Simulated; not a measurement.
## Single-point calculation of Ti₅SiN₆ (part 1 of 2)

Ti₅SiN₆ (P-3m1, 12 atoms in the cell), computed with DFT PBE, scalar-relativistic, plane waves, PAW, spin-polarised.

The structure was made by a generator, so it may or may not be a known phase.

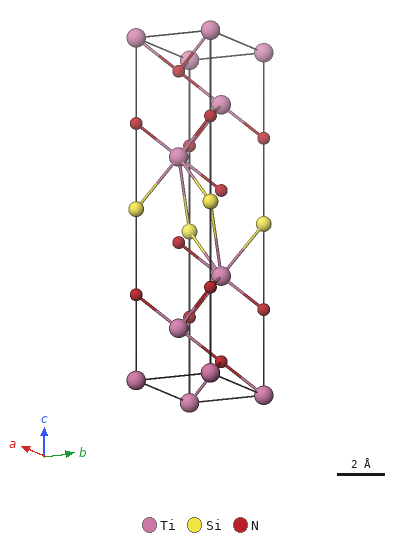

**Figure 1.** The structure (ball-and-stick view of the cell of the calculation, seen at an oblique angle).

Input:
```yaml
crystal:
  lattice:
    - [3.2691271, 0.0, 0.0]
    - [-1.63456355, 2.83114712, 0.0]
    - [0.0, 0.0, 16.01538662]
  atoms:
    - { symbol: Ti, position: [0.33333333, 0.66666667, 0.83333333], spin: 1.0 }
    - { symbol: Ti, position: [0.66666667, 0.33333333, 0.66666667], spin: 1.0 }
    - { symbol: Ti, position: [0.33333333, 0.66666667, 0.33333333], spin: 1.0 }
    - { symbol: Ti, position: [0.66666667, 0.33333333, 0.16666667], spin: -1.0 }
    - { symbol: Ti, position: [0.0, 0.0, 0.0], spin: 1.0 }
    - { symbol: Si, position: [0.0, 0.0, 0.5] }
    - { symbol: "N", position: [0.0, 0.0, 0.75] }
    - { symbol: "N", position: [0.33333333, 0.66666667, 0.58333333] }
    - { symbol: "N", position: [0.66666667, 0.33333333, 0.41666667] }
    - { symbol: "N", position: [0.0, 0.0, 0.25] }
    - { symbol: "N", position: [0.33333333, 0.66666667, 0.08333333] }
    - { symbol: "N", position: [0.66666667, 0.33333333, 0.91666667] }
basis:
  ecutwfc: 420
kpoints:
  mp_grid: { grid: [6, 6, 1] }
hamiltonian:
  xc: pbe
scf:
  occupations: { method: gaussian, width: 0.1 }
  lower_state_search: "off"
output:
  forces: true
  stress: true
  eigenvalues: true
  populations: true
magnetization:
  spin_polarized: true
```

Run on 1 thread of Intel Xeon (Granite Rapids), 32 GiB of memory available, shared host.

Launch command:
```bash
dft run input.yaml --threads 1 --pin off --max-ram 2560MiB --backend cpu --events-out ev --progress --plain --runs-dir out
```

The program's output:
```
Engine: dft, x86_64-unknown-linux-gnu
Pseudopotentials: kind: paw
Pseudopotential: Ti, paw, valence charge 12, recommended cutoff 420 eV (normal), Ti.paw
Pseudopotential: Si, paw, valence charge 4, recommended cutoff 420 eV (normal), Si.paw
Pseudopotential: N, paw, valence charge 5, recommended cutoff 420 eV (normal), N.paw
Functional definition: PBE
  parameter kappa = 0.804
  parameter beta = 0.06672455060314922
  exchange = pbe_x(kappa = kappa, mu = beta*pi^2/3)
  correlation = pbe_c(beta = beta)
Crystal: 12 atoms, lattice volume = 148.228 Å³
Basis set: ecut = 420 eV, 2969 PW (Γ), exchange–correlation on 48×48×216 points (8 copies of the dense FFT grid, shifted against one another)
Bands: 62, of which v1, the nominal top of the filled ones, is band 47 counted from 1 (46 counted from 0)
Symmetry: 6 space group operations
Space group: P3m1 (ITA 156), of the structure as read, at distance tolerance 5.3e-5 Å
Magnetic group: BNS 156.49 (UNI 1279), of the structure as read, at distance tolerance 5.3e-5 Å
k-points: 7 of 36 (time reversal used)
Non-local potential: Ti, projectors of the file, l = 0: 3, l = 1: 2, l = 2: 3, l = 3: 1
Non-local potential: Si, projectors of the file, l = 0: 2, l = 1: 2, l = 2: 2
Non-local potential: N, projectors of the file, l = 0: 2, l = 1: 2, l = 2: 1
PAW form: soft (Blöchl's): semilocal exchange-correlation on the pseudo side does not see the compensation charge
PAW one-centre angular grid: Ti, 590 points (default); XC on 64 Gauss nodes
PAW one-centre angular grid: Si, 110 points (default); XC on 64 Gauss nodes
PAW one-centre angular grid: N, 110 points (default); XC on 64 Gauss nodes
Initial density: superposition of atomic densities (chi_scale 0.1, normalization cell, long waves of neutral atoms (reshape's long-wave potential 2.22 eV rms, cloud 2.31 Å wide))
Starting moments: Σ|m| = 5 μB on 5 of 12 sites
Initial wavefunctions: pseudopotential atomic-orbital guess
Functional: x = pbe(κ = 0.804, μ = 0.2195149727645171), c = pbe(β = 0.06672455060314922)
SCF iter   1: F=—  HF=-15450.200777 eV  |F-HF|=—  |Δ(HF+E_count)|=         —  Δρ=3.79e-2 (↑3.66e-2 ↓3.79e-2)  dr2=2.12e1  dr2_m=1.10e0  M=1.562 μB ∫|m|=2.880 μB  β_m=0.30  ethr=3.10e-3  ⟨swp⟩=4.6  Hψ=3137  notcnv=0
preconditioner: auto → Kerker (q_TF=auto, 2.529 Å⁻¹)  [metal: Δε(μ)=0.020 eV  Ē_g=7.428 eV  σ=0.100 eV  W_gap=0.11  n_scr=54 (ndim 8)  ℏωp=22.4 eV  f_vac=0.000  D(μ)=6.35/eV (n_scr^D=68)]
spin=Collinear: Kerker preconditioning applied to the charge; magnetization (m = ρ↑ − ρ↓) channel mixes plain (no charge-response kernel on spin).
SCF iter   2: F=—  HF=-15449.552962 eV  |F-HF|=—  |Δ(HF+E_count)|=   6.48e-1  Δρ=2.89e-2 (↑2.71e-2 ↓2.89e-2)  dr2=1.62e1  dr2_m=6.73e-1  M=1.403 μB ∫|m|=2.623 μB  β_m=0.30  ethr=3.10e-3  ⟨swp⟩=2.1  Hψ=1122  notcnv=0  defer=66
SCF iter   3: F=—  HF=-15448.974885 eV  |F-HF|=—  |Δ(HF+E_count)|=   5.78e-1  Δρ=2.21e-2 (↑2.02e-2 ↓2.21e-2)  dr2=1.74e0  dr2_m=4.58e-1  M=1.400 μB ∫|m|=2.354 μB  β_m=0.30  ethr=3.10e-3  ⟨swp⟩=2.3  Hψ=1455  notcnv=0  defer=69
SCF iter   4: F=—  HF=-15448.920578 eV  |F-HF|=—  |Δ(HF+E_count)|=   5.43e-2  Δρ=1.92e-2 (↑1.92e-2 ↓1.50e-2)  dr2=4.92e-1  dr2_m=3.39e-1  M=1.138 μB ∫|m|=2.013 μB  β_m=0.30  ethr=1.85e-3  ⟨swp⟩=2.4  Hψ=1138  notcnv=0  defer=70
SCF iter   5: F=—  HF=-15448.928252 eV  |F-HF|=—  |Δ(HF+E_count)|=   7.67e-3  Δρ=1.29e-2 (↑1.29e-2 ↓1.25e-2)  dr2=1.93e-1  dr2_m=2.02e-1  M=1.128 μB ∫|m|=1.882 μB  β_m=0.30  ethr=5.24e-4  ⟨swp⟩=2.1  Hψ=954  notcnv=0  defer=68
SCF iter   6: F=—  HF=-15448.944061 eV  |F-HF|=—  |Δ(HF+E_count)|=   1.58e-2  Δρ=1.07e-2 (↑1.07e-2 ↓9.67e-3)  dr2=6.63e-2  dr2_m=1.34e-1  M=1.035 μB ∫|m|=1.717 μB  β_m=0.30  ethr=2.05e-4  ⟨swp⟩=2.1  Hψ=959  notcnv=0  defer=68
SCF iter   7: F=—  HF=-15448.961606 eV  |F-HF|=—  |Δ(HF+E_count)|=   1.75e-2  Δρ=8.34e-3 (↑8.34e-3 ↓8.18e-3)  dr2=2.47e-2  dr2_m=8.94e-2  M=0.976 μB ∫|m|=1.577 μB  β_m=0.30  ethr=7.05e-5  ⟨swp⟩=1.5  Hψ=825  notcnv=0  defer=68
SCF iter   8: F=—  HF=-15448.974769 eV  |F-HF|=—  |Δ(HF+E_count)|=   1.32e-2  Δρ=6.89e-3 (↑6.22e-3 ↓6.89e-3)  dr2=1.44e-2  dr2_m=5.77e-2  M=0.956 μB ∫|m|=1.481 μB  β_m=0.30  ethr=2.62e-5  ⟨swp⟩=2.0  Hψ=1091  notcnv=0  defer=68
Mixer restart at iter 8: flushing history
spin-set hold released at iteration 8 (site moments contracting): the magnetisation degrees of freedom join the quasi-Newton model from the next iteration; the mixer history was flushed
SCF iter   9: F=—  HF=-15448.984025 eV  |F-HF|=—  |Δ(HF+E_count)|=   9.26e-3  Δρ=5.67e-3 (↑5.67e-3 ↓5.52e-3)  dr2=7.35e-3  dr2_m=4.21e-2  M=0.897 μB ∫|m|=1.361 μB  β_m=0.65  ethr=1.53e-5  ⟨swp⟩=1.8  Hψ=868  notcnv=0  defer=69
SCF iter  10: F=—  HF=-15449.004474 eV  |F-HF|=—  |Δ(HF+E_count)|=   2.04e-2  Δρ=4.24e-3 (↑3.25e-3 ↓4.24e-3)  dr2=7.84e-2  dr2_m=1.37e-2  M=0.795 μB ∫|m|=1.097 μB  β_m=0.82  ethr=7.81e-6  ⟨swp⟩=2.2  Hψ=1323  notcnv=0  defer=69
SCF iter  11: F=—  HF=-15449.017671 eV  |F-HF|=—  |Δ(HF+E_count)|=   1.32e-2  Δρ=2.38e-3 (↑2.38e-3 ↓1.84e-3)  dr2=7.78e-2  dr2_m=1.67e-3  M=0.584 μB ∫|m|=0.669 μB  β_m=0.69  ethr=7.81e-6  ⟨swp⟩=2.4  Hψ=1829  notcnv=0  defer=81
SCF iter  12: F=—  HF=-15449.017005 eV  |F-HF|=—  |Δ(HF+E_count)|=   6.66e-4  Δρ=1.48e-3 (↑1.48e-3 ↓6.85e-4)  dr2=7.77e-3  dr2_m=1.08e-3  M=0.529 μB ∫|m|=0.581 μB  β_m=0.67  ethr=7.81e-6  ⟨swp⟩=2.0  Hψ=1227  notcnv=0  defer=81
SCF iter  13: F=—  HF=-15449.018151 eV  |F-HF|=—  |Δ(HF+E_count)|=   1.15e-3  Δρ=9.07e-4 (↑8.24e-4 ↓9.07e-4)  dr2=5.30e-3  dr2_m=6.25e-4  M=0.474 μB ∫|m|=0.505 μB  β_m=0.70  ethr=7.81e-6  ⟨swp⟩=2.0  Hψ=933  notcnv=0  defer=81
SCF iter  14: F=—  HF=-15449.019131 eV  |F-HF|=—  |Δ(HF+E_count)|=   9.80e-4  Δρ=6.19e-4 (↑6.19e-4 ↓5.27e-4)  dr2=5.98e-4  dr2_m=3.87e-4  M=0.406 μB ∫|m|=0.423 μB  β_m=0.85  ethr=5.64e-6  ⟨swp⟩=1.9  Hψ=995  notcnv=0  defer=81
SCF iter  15: F=—  HF=-15449.020147 eV  |F-HF|=—  |Δ(HF+E_count)|=   1.02e-3  Δρ=5.42e-4 (↑5.42e-4 ↓5.01e-4)  dr2=2.17e-3  dr2_m=2.24e-4  M=0.290 μB ∫|m|=0.301 μB  β_m=0.92  ethr=6.36e-7  ⟨swp⟩=2.2  Hψ=1414  notcnv=0  defer=81
SCF iter  16: F=—  HF=-15449.020494 eV  |F-HF|=—  |Δ(HF+E_count)|=   3.48e-4  Δρ=5.22e-4 (↑5.22e-4 ↓4.72e-4)  dr2=2.14e-3  dr2_m=1.57e-4  M=0.224 μB ∫|m|=0.233 μB  β_m=0.96  ethr=6.36e-7  ⟨swp⟩=2.1  Hψ=1221  notcnv=0  defer=79
SCF iter  17: F=—  HF=-15449.020772 eV  |F-HF|=—  |Δ(HF+E_count)|=   2.78e-4  Δρ=5.94e-4 (↑3.39e-4 ↓5.94e-4)  dr2=2.49e-3  dr2_m=8.22e-5  M=0.162 μB ∫|m|=0.169 μB  β_m=0.83  ethr=6.36e-7  ⟨swp⟩=2.0  Hψ=1156  notcnv=0  defer=79
SCF iter  18: F=—  HF=-15449.020831 eV  |F-HF|=—  |Δ(HF+E_count)|=   5.90e-5  Δρ=4.54e-4 (↑4.54e-4 ↓3.09e-4)  dr2=2.10e-3  dr2_m=4.19e-5  M=0.073 μB ∫|m|=0.086 μB  β_m=0.70  ethr=6.36e-7  ⟨swp⟩=2.0  Hψ=1220  notcnv=0  defer=79
SCF iter  19: F=—  HF=-15449.020789 eV  |F-HF|=—  |Δ(HF+E_count)|=   4.19e-5  Δρ=2.41e-4 (↑2.41e-4 ↓2.00e-4)  dr2=7.18e-4  dr2_m=2.67e-5  M=0.064 μB ∫|m|=0.074 μB  β_m=0.64  ethr=6.36e-7  ⟨swp⟩=2.0  Hψ=1056  notcnv=0  defer=79
SCF iter  20: F=—  HF=-15449.020801 eV  |F-HF|=—  |Δ(HF+E_count)|=   1.22e-5  Δρ=2.79e-4 (↑2.14e-4 ↓2.79e-4)  dr2=1.25e-3  dr2_m=1.54e-5  M=0.078 μB ∫|m|=0.083 μB  β_m=0.51  ethr=6.36e-7  ⟨swp⟩=2.0  Hψ=1043  notcnv=0  defer=79
SCF iter  21: F=—  HF=-15449.020799 eV  |F-HF|=—  |Δ(HF+E_count)|=   1.71e-6  Δρ=1.69e-4 (↑1.04e-4 ↓1.69e-4)  dr2=2.53e-4  dr2_m=1.24e-5  M=0.064 μB ∫|m|=0.069 μB  β_m=0.75  ethr=6.36e-7  ⟨swp⟩=1.6  Hψ=792  notcnv=0  defer=79
SCF iter  22: F=—  HF=-15449.020829 eV  |F-HF|=—  |Δ(HF+E_count)|=   2.99e-5  Δρ=2.06e-4 (↑2.06e-4 ↓1.68e-4)  dr2=4.28e-4  dr2_m=6.76e-6  M=0.042 μB ∫|m|=0.045 μB  β_m=0.55  ethr=2.69e-7  ⟨swp⟩=2.0  Hψ=1014  notcnv=0  defer=79
SCF iter  23: F=—  HF=-15449.020813 eV  |F-HF|=—  |Δ(HF+E_count)|=   1.66e-5  Δρ=8.04e-5 (↑5.55e-5 ↓8.04e-5)  dr2=3.75e-5  dr2_m=4.93e-6  M=0.031 μB ∫|m|=0.033 μB  β_m=0.69  ethr=2.69e-7  ⟨swp⟩=2.0  Hψ=943  notcnv=0  defer=79
SCF iter  24: F=—  HF=-15449.020861 eV  |F-HF|=—  |Δ(HF+E_count)|=   4.86e-5  Δρ=6.99e-5 (↑5.54e-5 ↓6.99e-5)  dr2=7.32e-5  dr2_m=8.14e-7  M=0.011 μB ∫|m|=0.011 μB  β_m=0.69  ethr=3.99e-8  ⟨swp⟩=2.0  Hψ=1155  notcnv=0  defer=81
SCF iter  25: F=—  HF=-15449.020860 eV  |F-HF|=—  |Δ(HF+E_count)|=   6.84e-7  Δρ=3.15e-5 (↑3.15e-5 ↓2.95e-5)  dr2=1.13e-5  dr2_m=2.24e-7  M=0.004 μB ∫|m|=0.004 μB  β_m=0.59  ethr=3.99e-8  ⟨swp⟩=2.0  Hψ=868  notcnv=0  defer=81
SCF iter  26: F=—  HF=-15449.020860 eV  |F-HF|=—  |Δ(HF+E_count)|=   2.64e-7  Δρ=1.33e-5 (↑1.33e-5 ↓1.17e-5)  dr2=2.45e-6  dr2_m=1.03e-7  M=0.001 μB ∫|m|=0.003 μB  β_m=0.63  ethr=1.20e-8  ⟨swp⟩=2.0  Hψ=849  notcnv=0  defer=81
SCF iter  27: F=—  HF=-15449.020860 eV  |F-HF|=—  |Δ(HF+E_count)|=   4.73e-8  Δρ=1.06e-5 (↑6.64e-6 ↓1.06e-5)  dr2=9.58e-7  dr2_m=5.86e-8  M=0.001 μB ∫|m|=0.002 μB  β_m=0.67  ethr=2.61e-9  ⟨swp⟩=1.6  Hψ=793  notcnv=0  defer=81
SCF iter  28: F=—  HF=-15449.020860 eV  |F-HF|=—  |Δ(HF+E_count)|=   7.44e-8  Δρ=1.11e-5 (↑1.11e-5 ↓9.01e-6)  dr2=1.46e-6  dr2_m=3.09e-8  M=0.001 μB ∫|m|=0.002 μB  β_m=0.54  ethr=1.02e-9  ⟨swp⟩=2.0  Hψ=1007  notcnv=0  defer=81
SCF iter  29: F=—  HF=-15449.020860 eV  |F-HF|=—  |Δ(HF+E_count)|=   3.08e-8  Δρ=7.18e-6 (↑6.71e-6 ↓7.18e-6)  dr2=9.45e-7  dr2_m=2.65e-8  M=0.001 μB ∫|m|=0.002 μB  β_m=0.50  ethr=1.02e-9  ⟨swp⟩=2.0  Hψ=974  notcnv=0  defer=81
iter 30 did not close the SCF: its close was put off for a magnetic moment that had not settled (scf_convergence_deferred on its scf_iter line)
SCF iter  30: F=-15449.020860 eV  HF=-15449.020860 eV  |F-HF|=5.17e-8  |Δ(HF+E_count)|=   1.49e-8  Δρ=3.58e-6 (↑3.58e-6 ↓3.15e-6)  dr2=5.87e-8  dr2_m=1.09e-8  M=0.000 μB ∫|m|=0.001 μB  β_m=0.59  ethr=1.06e-10  ⟨swp⟩=9.6  Hψ=3472  notcnv=0
iter 31 did not close the SCF: its close was put off for a magnetic moment that had not settled (scf_convergence_deferred on its scf_iter line)
SCF iter  31: F=-15449.020860 eV  HF=-15449.020860 eV  |F-HF|=5.21e-8  |Δ(HF+E_count)|=   1.66e-8  Δρ=3.13e-6 (↑3.13e-6 ↓1.41e-6)  dr2=5.62e-8  dr2_m=2.86e-9  M=-0.000 μB ∫|m|=0.001 μB  β_m=0.53  ethr=6.25e-11  ⟨swp⟩=2.0  Hψ=2336  notcnv=0
iter 32 did not close the SCF: its close was put off for a magnetic moment that had not settled (scf_convergence_deferred on its scf_iter line)
SCF iter  32: F=-15449.020860 eV  HF=-15449.020860 eV  |F-HF|=4.20e-8  |Δ(HF+E_count)|=   1.34e-9  Δρ=2.48e-6 (↑9.65e-7 ↓2.48e-6)  dr2=4.46e-8  dr2_m=1.78e-9  M=0.000 μB ∫|m|=0.000 μB  β_m=0.46  ethr=5.98e-11  ⟨swp⟩=2.0  Hψ=1986  notcnv=0
iter 33 did not close the SCF: its close was put off for a magnetic moment that had not settled (scf_convergence_deferred on its scf_iter line)
SCF iter  33: F=-15449.020860 eV  HF=-15449.020860 eV  |F-HF|=4.65e-9  |Δ(HF+E_count)|=  5.20e-10  Δρ=9.99e-7 (↑9.99e-7 ↓9.73e-7)  dr2=5.65e-9  dr2_m=1.13e-9  M=-0.000 μB ∫|m|=0.000 μB  β_m=0.73  ethr=4.75e-11  ⟨swp⟩=1.5  Hψ=1848  notcnv=0
iter 34 did not close the SCF: its close was put off for a magnetic moment that had not settled (scf_convergence_deferred on its scf_iter line)
SCF iter  34: F=-15449.020860 eV  HF=-15449.020860 eV  |F-HF|=2.06e-8  |Δ(HF+E_count)|=   2.00e-9  Δρ=1.29e-6 (↑1.29e-6 ↓8.57e-7)  dr2=2.14e-8  dr2_m=4.43e-10  M=-0.000 μB ∫|m|=0.000 μB  β_m=0.61  ethr=6.01e-12  ⟨swp⟩=1.0  Hψ=1995  notcnv=0  recentre
iter 35 did not close the SCF: its close was put off for a magnetic moment that had not settled (scf_convergence_deferred on its scf_iter line)
SCF iter  35: F=-15449.020860 eV  HF=-15449.020860 eV  |F-HF|=8.67e-9  |Δ(HF+E_count)|=  2.60e-10  Δρ=9.87e-7 (↑9.87e-7 ↓7.92e-7)  dr2=9.12e-9  dr2_m=3.37e-10  M=-0.000 μB ∫|m|=0.000 μB  β_m=0.51  ethr=6.01e-12  ⟨swp⟩=1.0  Hψ=1980  notcnv=0
iter 36 did not close the SCF: its close was put off for a magnetic moment that had not settled (scf_convergence_deferred on its scf_iter line)
SCF iter  36: F=-15449.020860 eV  HF=-15449.020860 eV  |F-HF|=1.61e-9  |Δ(HF+E_count)|=  7.64e-11  Δρ=6.36e-7 (↑6.36e-7 ↓3.62e-7)  dr2=1.79e-9  dr2_m=2.35e-10  M=-0.000 μB ∫|m|=0.000 μB  β_m=0.56  ethr=6.01e-12  ⟨swp⟩=1.0  Hψ=1841  notcnv=0
```

Timing: the PBE single point behind this (12 atoms in its input) took 25 s (wall time) on one thread of Intel Xeon 6975P-C (Granite Rapids). The machine was shared with other jobs. The program was a development build.
